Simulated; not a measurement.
**Run report: C3H2F4 (charge +1), geometry relaxation**

System: C3H2F4, charge +1, multiplicity 2.
Method: HF/STO-3G, UHF.

The geometry was optimised with HF/STO-3G. Figures and captions count atoms from 1; the log counts them from 0 in places.

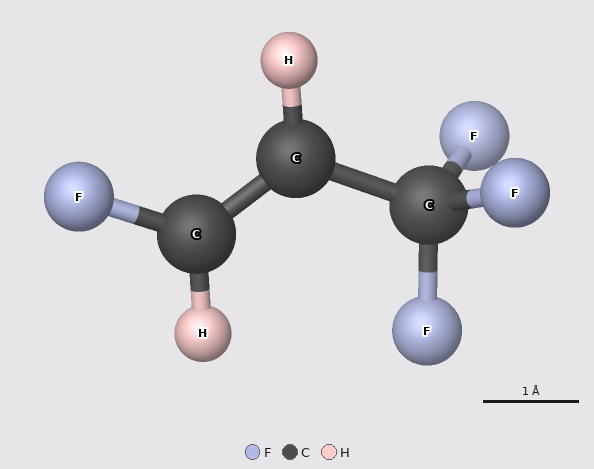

Fig. 1: The starting structure (ball-and-stick view, seen at a tilt).

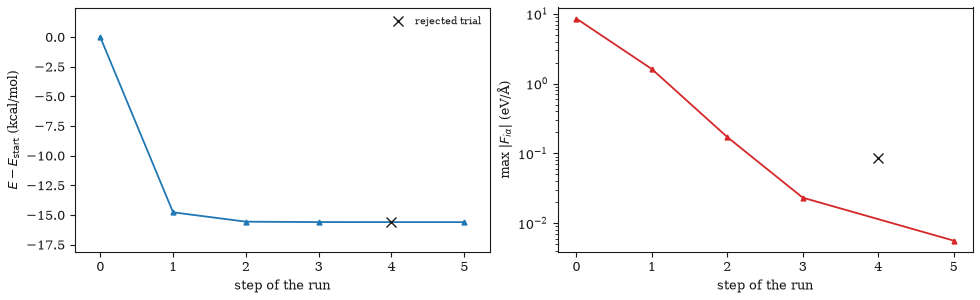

Fig. 2: Progress of the relaxation, step by step (the first geometry is step 0 here and step 1 in the log).

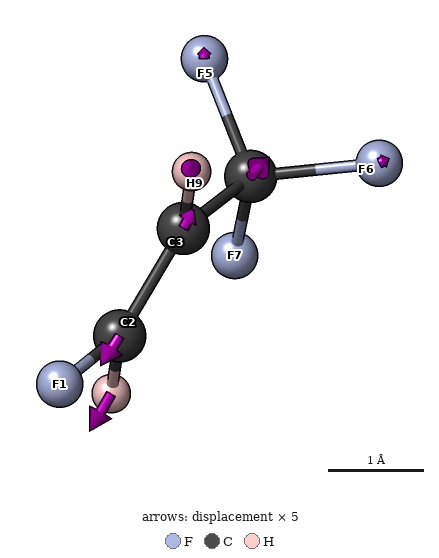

Fig. 3: The starting structure with the displacements as pink arrows, magnified 5 times (ball-and-stick view, seen at a tilt). The two geometries are laid on each other by the best rigid fit. The energy falls by 15.6 kcal/mol in 5 geometry steps. Largest force component: 8.6 eV/Å at the start, 0.0056 eV/Å at the end. The line search rejected the trial step at point 4 (counted from 0) and went back. H8 moves most after the best rigid fit: 0.094 Å. Largest moves by element: H 0.094 Å, C 0.077 Å, F 0.025 Å. Distances before and after: C2–C3 1.315 → 1.440 Å, F1–C2 1.350 → 1.290 Å, C3–C4 1.545 → 1.597 Å, C2–H8 1.093 → 1.114 Å. Among the angles that change: C4–C3–H9 116.2° → 119.7°, F5–C4–F6 107.3° → 110.6°, C3–C4–F5 111.2° → 108.2°. (Atoms are counted from 1 in the order of the input.)

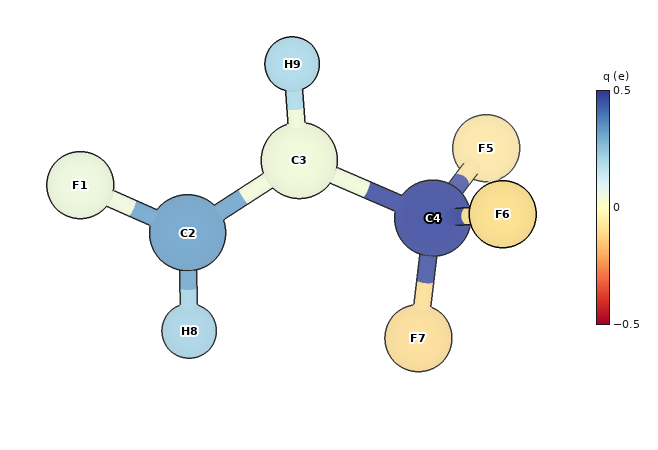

Fig. 4: Mulliken charges, as the colour of each atom (ball-and-stick view, seen at a tilt; atoms are numbered from 1 in the order of the input). By element: F −0.11 to +0.05, C +0.05 to +0.47 and H +0.19 to +0.22 e.

The input that produced these results follows, with the program's output.

Input file:
```yaml
basis:
  gaussian:
    orbitals: STO-3G
crystal:
  periodic: [false, false, false]
  atoms:
    - {symbol: F, position_ang: [0.615045, -2.113468, 1.442522]}
    - {symbol: C, position_ang: [0.548714, -1.174726, 0.475196]}
    - {symbol: C, position_ang: [-0.246707, -0.129337, 0.537239]}
    - {symbol: C, position_ang: [-0.293091, 0.923818, -0.592268]}
    - {symbol: F, position_ang: [-1.553920, 1.016743, -1.134590]}
    - {symbol: F, position_ang: [0.042853, 2.172407, -0.122576]}
    - {symbol: F, position_ang: [0.576380, 0.613408, -1.609653]}
    - {symbol: H, position_ang: [1.214330, -1.351299, -0.374158]}
    - {symbol: H, position_ang: [-0.903624, 0.042455, 1.378278]}
magnetization:
  spin_polarized: true
  initial_magnetization: 1
relax: {}
total_charge: 1
hamiltonian:
  xc: hf
```

Run as:
```bash
dft run job.yaml --threads 1 --pin off --max-ram 3480MiB --events-out events.jsonl --progress --plain --runs-dir runs
```

Output:
```
The last accepted step is kept in runs//last_step.txt (removed where the run ends without a failure and the disk answers)
Functional definition: HF
  name "HF"
  exchange = exact_x
  correlation = 0
576 factors; integrals over basis functions are off by at most 1.1e-5 eV
mean field evaluation 1: about -13737.5261 eV, gradient 3.6e1 eV
mean field evaluation 2: about -13737.7402 eV, gradient 3.6e1 eV
mean field evaluation 4: about -13747.0924 eV, gradient 2.8e0 eV
mean field evaluation 8: about -13747.1992 eV, gradient 4.5e-3 eV
mean field evaluation 16: about -13744.4185 eV, gradient 2.8e0 eV
mean field evaluation 32: about -13744.4015 eV, gradient 1.5e0 eV
mean field -13747.19915642 eV, -505.2002508121 hartree, gradient 1.6e-5 eV, S^2 0.764248; 0 other end points of the search recorded, 0 dependent functions left out
the calculation of the forces begins
reference -13747.19915642 eV, -505.2002508121 hartree; 28, 27 occupied and 9, 10 virtual orbitals, 576 factors
relax step   1: F+E_penalty+E_count = -13747.19915642 eV  Δ(F+E_penalty+E_count) = +0.000e0 eV  max|allowed force component| = 8.562e0 eV/Å  Δτ_max = 0.0000 Å  (74 SCF iters, accepted)
these checks for a lower state are left out or cut short: starts, cluster_reference, orbital_swaps, neighbouring_geometries, increment
576 factors; integrals over basis functions are off by at most 8.3e-6 eV
mean field -13747.83946595 eV, -505.2237817534 hartree, gradient 2.2e-5 eV, S^2 0.762245; 0 other end points of the search recorded, 0 dependent functions left out
the calculation of the forces begins
reference -13747.83946595 eV, -505.2237817534 hartree; 28, 27 occupied and 9, 10 virtual orbitals, 576 factors
relax step   2: F+E_penalty+E_count = -13747.83946595 eV  Δ(F+E_penalty+E_count) = -6.403e-1 eV  max|allowed force component| = 1.620e0 eV/Å  Δτ_max = 0.0838 Å  (43 SCF iters, accepted)
these checks for a lower state are left out or cut short: starts, cluster_reference, orbital_swaps, neighbouring_geometries, increment
576 factors; integrals over basis functions are off by at most 8.4e-6 eV
mean field -13747.87373065 eV, -505.2250409580 hartree, gradient 2.0e-5 eV, S^2 0.762337; 0 other end points of the search recorded, 0 dependent functions left out
the calculation of the forces begins
reference -13747.87373065 eV, -505.2250409580 hartree; 28, 27 occupied and 9, 10 virtual orbitals, 576 factors
relax step   3: F+E_penalty+E_count = -13747.87373065 eV  Δ(F+E_penalty+E_count) = -3.426e-2 eV  max|allowed force component| = 1.718e-1 eV/Å  Δτ_max = 0.0275 Å  (36 SCF iters, accepted)
these checks for a lower state are left out or cut short: starts, cluster_reference, orbital_swaps, neighbouring_geometries, increment
576 factors; integrals over basis functions are off by at most 8.5e-6 eV
mean field -13747.87523364 eV, -505.2250961916 hartree, gradient 1.9e-5 eV, S^2 0.762213; 0 other end points of the search recorded, 0 dependent functions left out
the calculation of the forces begins
reference -13747.87523364 eV, -505.2250961916 hartree; 28, 27 occupied and 9, 10 virtual orbitals, 576 factors
relax step   4: F+E_penalty+E_count = -13747.87523364 eV  Δ(F+E_penalty+E_count) = -1.503e-3 eV  max|allowed force component| = 2.325e-2 eV/Å  Δτ_max = 0.0112 Å  (37 SCF iters, accepted)
these checks for a lower state are left out or cut short: starts, cluster_reference, orbital_swaps, neighbouring_geometries, increment
576 factors; integrals over basis functions are off by at most 8.6e-6 eV
mean field -13747.87495885 eV, -505.2250860933 hartree, gradient 1.8e-5 eV, S^2 0.762228; 0 other end points of the search recorded, 0 dependent functions left out
the calculation of the forces begins
reference -13747.87495885 eV, -505.2250860933 hartree; 28, 27 occupied and 9, 10 virtual orbitals, 576 factors
relax step   5: F+E_penalty+E_count = -13747.87495885 eV  Δ(F+E_penalty+E_count) = +2.748e-4 eV  max|allowed force component| = 8.511e-2 eV/Å  Δτ_max = 0.0063 Å  (38 SCF iters, rejected (line search))
these checks for a lower state are left out or cut short: starts, cluster_reference, orbital_swaps, neighbouring_geometries, increment
576 factors; integrals over basis functions are off by at most 8.6e-6 eV
mean field evaluation 64: about -13747.8744 eV, gradient 3.4e-1 eV
mean field -13747.87531770 eV, -505.2250992811 hartree, gradient 1.9e-5 eV, S^2 0.762240; 0 other end points of the search recorded, 0 dependent functions left out
the calculation of the forces begins
reference -13747.87531770 eV, -505.2250992811 hartree; 28, 27 occupied and 9, 10 virtual orbitals, 576 factors
relax step   6: F+E_penalty+E_count = -13747.87531770 eV  Δ(F+E_penalty+E_count) = -8.407e-5 eV  max|allowed force component| = 5.634e-3 eV/Å  Δτ_max = 0.0031 Å  (38 SCF iters, accepted)
576 factors; integrals over basis functions are off by at most 8.6e-6 eV
mean field -13747.87531770 eV, -505.2250992811 hartree, gradient 1.9e-5 eV, S^2 0.762240; 1 other end points of the search recorded, 0 dependent functions left out
the calculation of the forces begins
reference -13747.87531770 eV, -505.2250992811 hartree; 28, 27 occupied and 9, 10 virtual orbitals, 576 factors
Total energy: -13747.87531770 eV, -505.2250992811 hartree
Atom 0 at     0.608715    -2.102190     1.439615 Å, force    -0.002638     0.004137    -0.001999 eV/Å
Atom 1 at     0.591516    -1.239006     0.480843 Å, force     0.005634    -0.002376    -0.001499 eV/Å
Atom 2 at    -0.276861    -0.092511     0.542703 Å, force    -0.000384    -0.001624     0.001236 eV/Å
Atom 3 at    -0.308950     0.984247    -0.636247 Å, force    -0.000161     0.002400    -0.002470 eV/Å
Atom 4 at    -1.576633     1.026000    -1.140439 Å, force    -0.000024    -0.002035     0.001172 eV/Å
Atom 5 at     0.040848     2.196451    -0.115508 Å, force     0.000746    -0.001524     0.001701 eV/Å
Atom 6 at     0.575785     0.612264    -1.607683 Å, force     0.001734    -0.003363     0.001087 eV/Å
Atom 7 at     1.272400    -1.424573    -0.381644 Å, force    -0.004734     0.004496     0.000488 eV/Å
Atom 8 at    -0.926841     0.039319     1.418351 Å, force    -0.000172    -0.000111     0.000283 eV/Å
Dipole moment:     0.303115    -1.006125     0.670394 e Å
```

Trajectory as extended XYZ (Å, eV, eV/Å), 6 frames, from step=1 to step=6:
```
9
Properties=species:S:1:pos:R:3:forces:R:3 step=1 energy=-13747.19916
F     0.6150   -2.1135    1.4425   -0.3661   2.5426  -2.3256
C     0.5487   -1.1747    0.4752    4.7469  -8.5620   2.2827
C    -0.2467   -0.1293    0.5372   -4.4199   5.2943   0.9322
C    -0.2931    0.9238   -0.5923   -0.0500   2.1976  -2.4297
F    -1.5539    1.0167   -1.1346    0.0284  -0.4938   0.4777
F     0.0429    2.1724   -0.1226    0.0555  -0.4742   0.4948
F     0.5764    0.6134   -1.6097    0.0151  -0.3899   0.4212
H     1.2143   -1.3513   -0.3742    0.5124  -0.1768  -0.6071
H    -0.9036    0.0425    1.3783   -0.5223   0.0622   0.7536
9
Properties=species:S:1:pos:R:3:forces:R:3 step=2 energy=-13747.83947
F     0.6191   -2.1081    1.4300   -0.1438   0.5570  -0.4095
C     0.5834   -1.2236    0.4761    0.7822  -1.6195   0.6157
C    -0.2701   -0.0985    0.5390   -0.8021   0.8269   0.3217
C    -0.3039    0.9662   -0.6235   -0.0260   0.6107  -0.6561
F    -1.5776    1.0152   -1.1289    0.2321  -0.0653   0.1118
F     0.0412    2.1868   -0.1030   -0.0335  -0.2576  -0.0565
F     0.5793    0.6072   -1.6073   -0.1343   0.0360   0.1709
H     1.2652   -1.4178   -0.3784    0.0438   0.1080  -0.1929
H    -0.9365    0.0725    1.3959    0.0817  -0.1961   0.0949
9
Properties=species:S:1:pos:R:3:forces:R:3 step=3 energy=-13747.87373
F     0.6132   -2.1046    1.4352   -0.0417  -0.0102   0.0797
C     0.5896   -1.2368    0.4819    0.1581  -0.1718  -0.0604
C    -0.2762   -0.0935    0.5430   -0.1175   0.1375   0.0303
C    -0.3063    0.9797   -0.6352   -0.0496   0.1089  -0.0463
F    -1.5765    1.0214   -1.1360    0.0422  -0.0037  -0.0028
F     0.0411    2.1923   -0.1108    0.0030  -0.0320  -0.0276
F     0.5768    0.6136   -1.6106   -0.0140  -0.0124   0.0363
H     1.2705   -1.4236   -0.3806   -0.0246   0.0451  -0.0098
H    -0.9322    0.0515    1.4130    0.0441  -0.0615   0.0007
9
Properties=species:S:1:pos:R:3:forces:R:3 step=4 energy=-13747.87523
F     0.6109   -2.1042    1.4389   -0.0180   0.0108   0.0024
C     0.5907   -1.2400    0.4812    0.0189   0.0232  -0.0131
C    -0.2770   -0.0926    0.5429   -0.0121  -0.0059   0.0134
C    -0.3089    0.9842   -0.6362   -0.0026  -0.0056   0.0115
F    -1.5767    1.0257   -1.1405    0.0064   0.0020   0.0041
F     0.0413    2.1963   -0.1153   -0.0046  -0.0063  -0.0028
F     0.5757    0.6114   -1.6069    0.0139  -0.0027  -0.0188
H     1.2720   -1.4229   -0.3815   -0.0072  -0.0023  -0.0028
H    -0.9279    0.0421    1.4174    0.0054  -0.0133   0.0062
9
Properties=species:S:1:pos:R:3:forces:R:3 step=5 energy=-13747.87496 accepted=F
F     0.6086   -2.1030    1.4384    0.0240   0.0185   0.0109
C     0.5950   -1.2359    0.4832   -0.0851  -0.0362  -0.0476
C    -0.2772   -0.0918    0.5440    0.0392  -0.0007   0.0045
C    -0.3085    0.9841   -0.6362   -0.0050  -0.0090   0.0133
F    -1.5757    1.0246   -1.1415   -0.0034   0.0015  -0.0029
F     0.0405    2.1966   -0.1160    0.0018   0.0064   0.0003
F     0.5773    0.6112   -1.6063    0.0016  -0.0024   0.0003
H     1.2679   -1.4244   -0.3849    0.0290   0.0172   0.0212
H    -0.9280    0.0385    1.4192   -0.0022   0.0049  -0.0001
9
Properties=species:S:1:pos:R:3:forces:R:3 step=6 energy=-13747.87532
F     0.6087   -2.1022    1.4396   -0.0026   0.0041  -0.0020
C     0.5915   -1.2390    0.4808    0.0056  -0.0024  -0.0015
C    -0.2769   -0.0925    0.5427   -0.0004  -0.0016   0.0012
C    -0.3090    0.9842   -0.6362   -0.0002   0.0024  -0.0025
F    -1.5766    1.0260   -1.1404    0.0000  -0.0020   0.0012
F     0.0408    2.1965   -0.1155    0.0007  -0.0015   0.0017
F     0.5758    0.6123   -1.6077    0.0017  -0.0034   0.0011
H     1.2724   -1.4246   -0.3816   -0.0047   0.0045   0.0005
H    -0.9268    0.0393    1.4184   -0.0002  -0.0001   0.0003
```

Results in brief:

```tsv
quantity	value
outcome	converged
total energy	−505.225099 hartree
basis functions	37
largest force	0.007 eV/Å
⟨S²⟩	0.762
SCF solution under orbital rotations	stable
hardware	1 thread of Arm Neoverse V1, 24 GiB of memory available, shared host
wall time	8.7 s
peak memory	0.1 GiB
```
